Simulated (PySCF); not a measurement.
## Run report: C₄H₆F₂O, NMR shielding calculation

- system: C₄H₆F₂O
- method: GIAO PBE0/pcSseg-1 NMR shielding, non-relativistic, IEF-PCM dichloromethane (PySCF 2.14.0)

The geometry comes from this level: PBE0-D3(BJ)/def2-SVP. It belongs to a series of runs on one base structure; here: solvent dichloromethane. Figures and captions count atoms from 1; the log counts them from 0 in places.

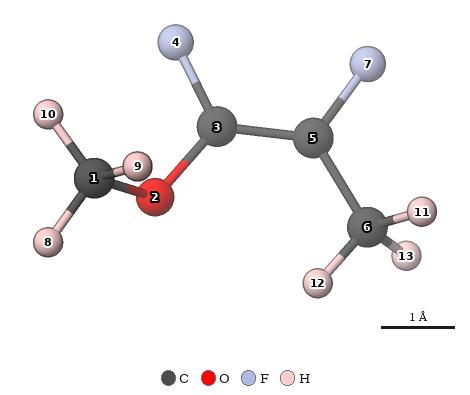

Figure 1. The input geometry (ball-and-stick view, seen at a tilt; atoms are numbered from 1 in the order of the input). Bond lengths as drawn: C–C 1.34 to 1.48 Å, C–F 1.33 to 1.34 Å, C–H 1.10 Å and C–O 1.33 to 1.42 Å.

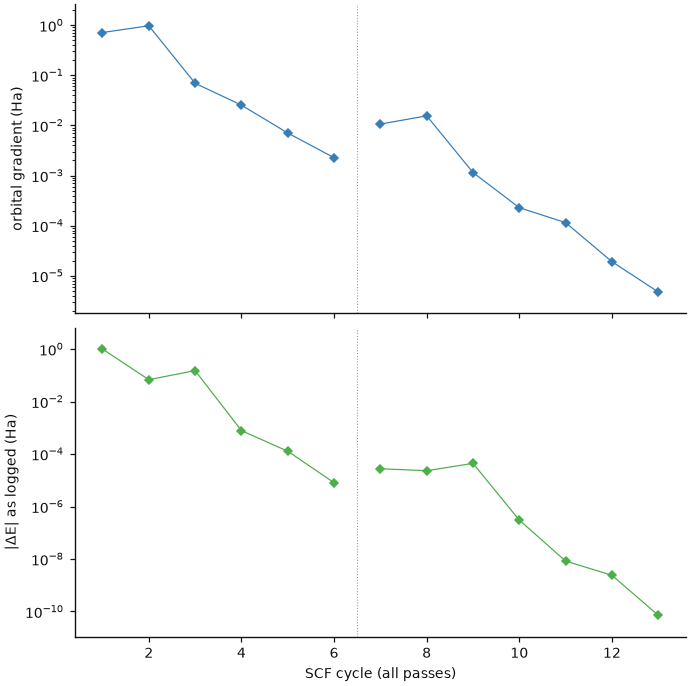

Figure 2. Convergence of the self-consistent field: orbital gradient and size of the energy change against the SCF cycle. The dotted line marks the change from a coarse to the final integration grid. The first 6 cycles use a coarse grid, the final grid takes over at cycle 7, and the field converges after 13 cycles in all.

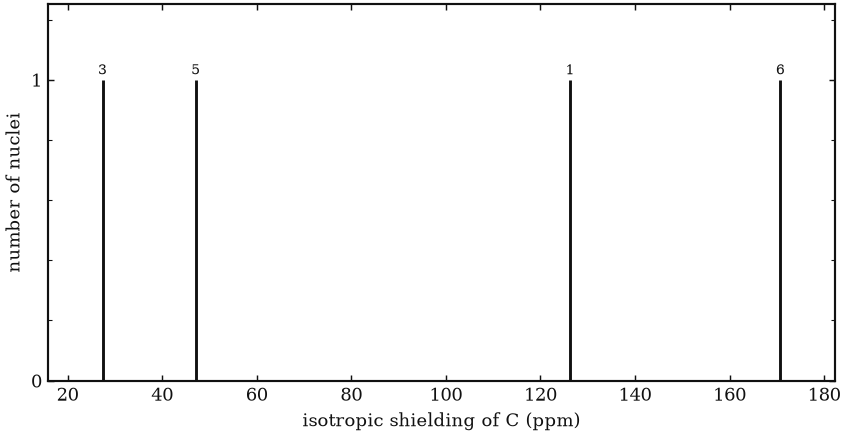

Figure 3. Isotropic shieldings of the carbon nuclei in this fixed geometry, labelled by atom number; shielding grows to the right, so chemical shift grows to the left. The least shielded is C3 (27.4 ppm), the most shielded C6 (170.7 ppm).

These pictures come from the run below.

### Input file
```
{"job": {"kind": "nmr", "xc": "PBE0", "basis": "pcSseg-1", "solvent": "dichloromethane", "pop": true}, "charge": 0, "multiplicity": 1}
C     -2.117196    -0.039140     0.037150
O     -0.967413    -0.621223    -0.554319
C     -0.099466     0.238881    -1.083963
F     -0.594043     0.996250    -2.062955
C      1.183402     0.326967    -0.716860
C      1.836764    -0.441504     0.367377
F      1.988379     1.153790    -1.397390
H     -2.725422    -0.864384     0.426606
H     -1.833057     0.631661     0.866024
H     -2.701817     0.525971    -0.704353
H      2.305890     0.240340     1.095009
H      1.104428    -1.071776     0.885920
H      2.632268    -1.087809    -0.038444
```

The first line tells a small driver script what to run in PySCF; the rest is the geometry in Å.

Run as:
```bash
OMP_NUM_THREADS=1 python <driver script> task.json out
```

### The program's output
```
coarse grid: 11328 points
cycle   1  E = -430.2622203540  dE =  9.995e-01  |g| = 7.141e-01  |ddm| = 3.132e+00
cycle   2  E = -430.1940527135  dE =  6.817e-02  |g| = 9.748e-01  |ddm| = 1.063e+00
cycle   3  E = -430.3447506959  dE = -1.507e-01  |g| = 6.939e-02  |ddm| = 6.576e-01
cycle   4  E = -430.3455315673  dE = -7.809e-04  |g| = 2.544e-02  |ddm| = 5.510e-02
cycle   5  E = -430.3456594207  dE = -1.279e-04  |g| = 7.069e-03  |ddm| = 2.091e-02
cycle   6  E = -430.3456675105  dE = -8.090e-06  |g| = 2.278e-03  |ddm| = 5.220e-03
final grid: 111480 points
cycle   7  E = -430.4098090958  dE = -2.756e-05  |g| = 1.064e-02  |ddm| = 2.055e-02
cycle   8  E = -430.4097859898  dE =  2.311e-05  |g| = 1.557e-02  |ddm| = 1.555e-02
cycle   9  E = -430.4098301017  dE = -4.411e-05  |g| = 1.150e-03  |ddm| = 9.691e-03
cycle  10  E = -430.4098304057  dE = -3.040e-07  |g| = 2.288e-04  |ddm| = 1.036e-03
cycle  11  E = -430.4098304141  dE = -8.354e-09  |g| = 1.150e-04  |ddm| = 2.727e-04
cycle  12  E = -430.4098304165  dE = -2.395e-09  |g| = 1.916e-05  |ddm| = 9.310e-05
cycle  13  E = -430.4098304166  dE = -7.185e-11  |g| = 4.767e-06  |ddm| = 1.806e-05
converged SCF energy = -430.4098304166

GIAO shielding tensors (ppm)
atom      isotropic    diamagn.    paramagn.     s11        s22        s33       span
  0 C      126.256     245.251    -118.994     89.813    104.924    184.031     94.218
  1 O      259.544     399.255    -139.712    205.696    264.383    308.552    102.855
  2 C       27.378     253.043    -225.665    -36.764     54.853     64.046    100.810
  3 F      306.075     474.466    -168.390    251.636    295.323    371.268    119.632
  4 C       47.078     252.905    -205.827      0.425     61.505     79.305     78.880
  5 C      170.747     250.726     -79.979    162.443    163.498    186.300     23.857
  6 F      353.576     471.274    -117.698    285.889    350.298    424.541    138.653
  7 H       27.355      28.119      -0.764     23.780     24.990     33.296      9.516
  8 H       27.949      29.681      -1.732     24.335     26.046     33.466      9.131
  9 H       27.209      28.088      -0.880     23.129     25.626     32.872      9.743
 10 H       29.199      28.757       0.441     25.223     26.771     35.601     10.379
 11 H       29.200      31.242      -2.042     24.262     29.489     33.850      9.588
 12 H       29.160      27.373       1.787     25.012     26.685     35.781     10.769
```

### Key numbers

- outcome: converged
- total energy: −430.409830 hartree
- HOMO: −6.61 eV
- LUMO: 0.97 eV
- dipole moment: 3.31 D
- isotropic shielding, C: 27.4 to 170.7 ppm
- isotropic shielding, O: 259.5 ppm
- isotropic shielding, F: 306.1 to 353.6 ppm
- isotropic shielding, H: 27.2 to 29.2 ppm
- hardware: 1 CPU thread, shared host
- wall time: 42 s
- peak memory: 0.81 GiB

Hardware used: one thread of Intel Xeon at 2.5 GHz. The machine was shared with other jobs.
